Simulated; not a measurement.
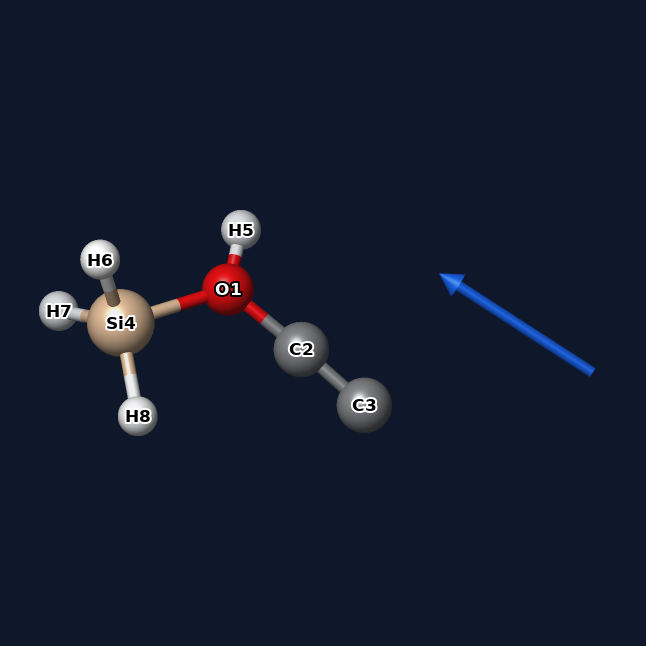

The arrow beside the molecule shows the direction of the dipole moment, from the negative to the positive end (its length means nothing). The computed structure is the end point of a PBE-D4/def2-SVP optimisation. No frequency run is at hand to confirm it as a minimum. Level of theory: RKS PBE-D4/def2-SVP.

### How large is the dipole moment?

9.44 D; it points from the side of C3 to the side of H6, H7 (the outermost atoms at the two ends).

A run of the calculation behind this (8 atoms in its input) took 13 s (wall time) on 2 threads of Intel Xeon Platinum 8259CL. The host was shared, and the program was a development build.
